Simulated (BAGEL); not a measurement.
**BF3H3N (SMILES [NH3+][B-](F)(F)F) at RI-MP2/cc-pVDZ (density fitting with qzvpp-jkfit)**

What is the energy change on altering one bond length of BF3H3N at RI-MP2/cc-pVDZ (density fitting with qzvpp-jkfit)? 

The calculation is run with BAGEL 1.2.2.

## (1) Starting point

BF3H3N: 8 atoms, total charge 0, spin state singlet. As SMILES, `[NH3+][B-](F)(F)F`. The shape is that of a PBE0-D4/def2-TZVP optimisation.

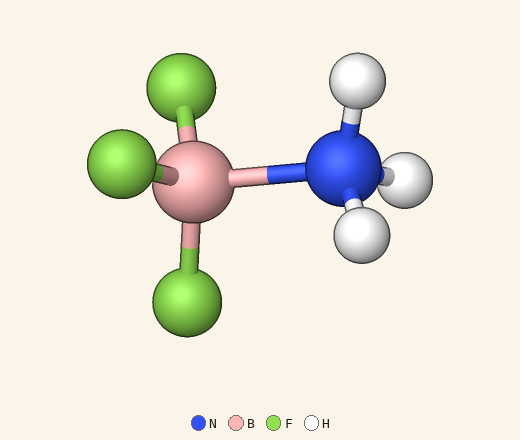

Viewed from a chosen angle; nitrogen blue, boron pink, fluorine green, hydrogen white.

## (2) The energy at RI-MP2/cc-pVDZ (density fitting with qzvpp-jkfit)

input.json

```json
{ "bagel" : [

{
  "title" : "molecule",
  "basis" : "cc-pvdz.json",
  "df_basis" : "qzvpp-jkfit",
  "angstrom" : true,
  "geometry" : [
    { "atom" : "N", "xyz" : [   -0.501800,   -0.052400,    0.645700 ] },
    { "atom" : "B", "xyz" : [    0.531500,    0.038700,   -0.668100 ] },
    { "atom" : "F", "xyz" : [    1.521100,   -0.860400,   -0.378100 ] },
    { "atom" : "F", "xyz" : [   -0.251400,   -0.312100,   -1.733900 ] },
    { "atom" : "F", "xyz" : [    0.943600,    1.343300,   -0.679400 ] },
    { "atom" : "H", "xyz" : [   -1.280300,    0.587300,    0.522000 ] },
    { "atom" : "H", "xyz" : [   -0.006300,    0.194600,    1.496700 ] },
    { "atom" : "H", "xyz" : [   -0.864300,   -0.996100,    0.739300 ] }
  ]
},
{ "title" : "hf", "charge" : 0 },
{ "title" : "mp2", "charge" : 0, "ncore" : 5 }

]}
```

The basis set cc-pVDZ is read from a file made from the Basis Set Exchange's data (not shown).

On the command line:

```bash
$ BAGEL_NUM_THREADS=1 BAGEL input.json > input.out
```

The program printed:

```text
* using 1 threads per process

  ===============================================================
  ===============================================================

  *** Geometry ***

  { "atom" : "N", "xyz" : [     -0.948265,     -0.099022,      1.220196 ] },
  { "atom" : "B", "xyz" : [      1.004389,      0.073132,     -1.262526 ] },
  { "atom" : "F", "xyz" : [      2.874462,     -1.625920,     -0.714505 ] },
  { "atom" : "F", "xyz" : [     -0.475077,     -0.589784,     -3.276596 ] },
  { "atom" : "F", "xyz" : [      1.783146,      2.538469,     -1.283880 ] },
  { "atom" : "H", "xyz" : [     -2.419416,      1.109836,      0.986437 ] },
  { "atom" : "H", "xyz" : [     -0.011905,      0.367741,      2.828353 ] },
  { "atom" : "H", "xyz" : [     -1.633290,     -1.882356,      1.397075 ] },

  Number of auxiliary basis functions:      437

  Since a DF basis is specified, we compute 2- and 3-index integrals:
    o Being stored without compression. Storage requirement is 0.025 GB

  Number of basis functions:       85
  Number of electrons      :       42

    * METHOD: MOLECULE                             0.18

  *** RHF ***

  === Nuclear Repulsion ===
   191.4391230846

      * DIIS with orbital gradients will be used.

  === RHF iteration (cc-pvdz.json) ===
      0       -379.11843188          0.01783613           0.06
      1       -379.35341257          0.01014385           0.06
      2       -379.43138929          0.00123193           0.06
      3       -379.43250090          0.00043372           0.06
      4       -379.43260070          0.00007282           0.06
      5       -379.43260562          0.00001797           0.06
      6       -379.43260592          0.00000464           0.06
      7       -379.43260595          0.00000107           0.06
      8       -379.43260596          0.00000045           0.06
      9       -379.43260596          0.00000014           0.06
     10       -379.43260596          0.00000003           0.06
     11       -379.43260596          0.00000001           0.05
     12       -379.43260596          0.00000000           0.06
    * SCF iteration converged.

    * Permanent dipole moment:
           (    1.573169,     0.138914,    -2.000642) a.u.

    * METHOD: HF                                   0.89

  *** RHF ***

  === Nuclear Repulsion ===
   191.4391230846

      * DIIS with orbital gradients will be used.

  === RHF iteration (cc-pvdz.json) ===
      0       -379.43260596          0.00000000           0.06
    * SCF iteration converged.

    * Permanent dipole moment:
           (    1.573169,     0.138914,    -2.000642) a.u.

  === DF-MP2 calculation ===

    * freezing 5 orbitals
    * 3-index integral transformation done
    * assembly done

      MP2 correlation energy:   -0.8280224133      0.06

      MP2 total energy:       -380.2606283696

    * METHOD: MP2                                  0.19

  ===============================================================
```

Wall time 1.4 s (1 thread of Arm Neoverse V2, shared host); peak memory 0.1 GiB.

## (3) The distorted shape at the same level

mp2.json

```json
{ "bagel": [

{
  "title": "molecule",
  "basis": "cc-pvdz.json",
  "df_basis": "qzvpp-jkfit",
  "angstrom": true,
  "geometry": [
    { "atom": "N", "xyz": [   -0.898177,   -0.249988,   -0.035060 ] },
    { "atom": "B", "xyz": [    0.135123,   -0.158888,   -1.348860 ] },
    { "atom": "F", "xyz": [    1.124723,   -1.057988,   -1.058860 ] },
    { "atom": "F", "xyz": [   -0.647777,   -0.509688,   -2.414660 ] },
    { "atom": "F", "xyz": [    0.547223,    1.145712,   -1.360160 ] },
    { "atom": "H", "xyz": [   -1.676677,    0.389712,   -0.158760 ] },
    { "atom": "H", "xyz": [   -0.006300,    0.194600,    1.496700 ] },
    { "atom": "H", "xyz": [   -1.260677,   -1.193688,    0.058540 ] }
  ]
},
{ "title": "hf" },
{ "title": "mp2", "ncore": 5 }

]}
```

The basis set cc-pVDZ is read from a file made from the Basis Set Exchange's data (not shown).

On the command line:

```bash
$ BAGEL_NUM_THREADS=1 BAGEL mp2.json > mp2.out
```

The program printed:

```text
* using 1 threads per process

  ===============================================================
  ===============================================================

  *** Geometry ***

  { "atom" : "N", "xyz" : [     -1.697309,     -0.472409,     -0.066254 ] },
  { "atom" : "B", "xyz" : [      0.255345,     -0.300255,     -2.548976 ] },
  { "atom" : "F", "xyz" : [      2.125418,     -1.999308,     -2.000955 ] },
  { "atom" : "F", "xyz" : [     -1.224121,     -0.963171,     -4.563046 ] },
  { "atom" : "F", "xyz" : [      1.034102,      2.165082,     -2.570330 ] },
  { "atom" : "H", "xyz" : [     -3.168460,      0.736449,     -0.300013 ] },
  { "atom" : "H", "xyz" : [     -0.011905,      0.367741,      2.828353 ] },
  { "atom" : "H", "xyz" : [     -2.382334,     -2.255743,      0.110625 ] },

  Number of auxiliary basis functions:      437

  Since a DF basis is specified, we compute 2- and 3-index integrals:
    o Being stored without compression. Storage requirement is 0.025 GB

  Number of basis functions:       85
  Number of electrons      :       42

    * METHOD: MOLECULE                             0.18

  *** RHF ***

  === Nuclear Repulsion ===
   188.5942617645

      * DIIS with orbital gradients will be used.

  === RHF iteration (cc-pvdz.json) ===
      0       -378.89336821          0.01913042           0.06
      1       -379.14858500          0.01277124           0.06
      2       -379.26199370          0.00154172           0.06
      3       -379.26435651          0.00077300           0.06
      4       -379.26481728          0.00017035           0.06
      5       -379.26485842          0.00005488           0.06
      6       -379.26486288          0.00001473           0.06
      7       -379.26486318          0.00000349           0.06
      8       -379.26486319          0.00000132           0.06
      9       -379.26486319          0.00000046           0.06
     10       -379.26486319          0.00000023           0.06
     11       -379.26486319          0.00000012           0.06
     12       -379.26486319          0.00000004           0.06
     13       -379.26486319          0.00000002           0.06
     14       -379.26486319          0.00000001           0.06
    * SCF iteration converged.

    * Permanent dipole moment:
           (    1.407830,     0.056888,    -2.281636) a.u.

    * METHOD: HF                                   1.00

  *** RHF ***

  === Nuclear Repulsion ===
   188.5942617645

      * DIIS with orbital gradients will be used.

  === RHF iteration (cc-pvdz.json) ===
      0       -379.26486319          0.00000000           0.06
    * SCF iteration converged.

    * Permanent dipole moment:
           (    1.407830,     0.056888,    -2.281636) a.u.

  === DF-MP2 calculation ===

    * freezing 5 orbitals
    * 3-index integral transformation done
    * assembly done

      MP2 correlation energy:   -0.8517839744      0.06

      MP2 total energy:       -380.1166471647

    * METHOD: MP2                                  0.19

  ===============================================================
```

It took 1.5 s on 1 thread of Arm Neoverse V2, shared host; peak memory 0.1 GiB.

## (4) Summary of results

Level: RI-MP2/cc-pVDZ (density fitting with qzvpp-jkfit), 5 core orbitals frozen.

| quantity | value |
| --- | --- |
| first shape: total energy | -380.26063 Eh |
| first shape: correlation energy (5 core orbitals frozen) | -828.0 mEh |
| distorted shape: total energy | -380.11665 Eh |
| distorted shape: correlation energy (5 core orbitals frozen) | -851.8 mEh |
| energy change with the N1–H7 bond stretched from 1.015 to 1.827 Å | 3.918 eV |

What this shows: One bond (distorted shape) is far stretched, which a spin-restricted single reference describes badly; perturbation theory on it can break down and give far too much correlation. With the N1–H7 bond stretched from 1.015 to 1.827 Å the energy rises by 3.92 eV (378 kJ/mol). The first shape isn't relaxed at this level, so the change isn't measured from a minimum. A restricted reference can't describe the breaking bond well at this length.
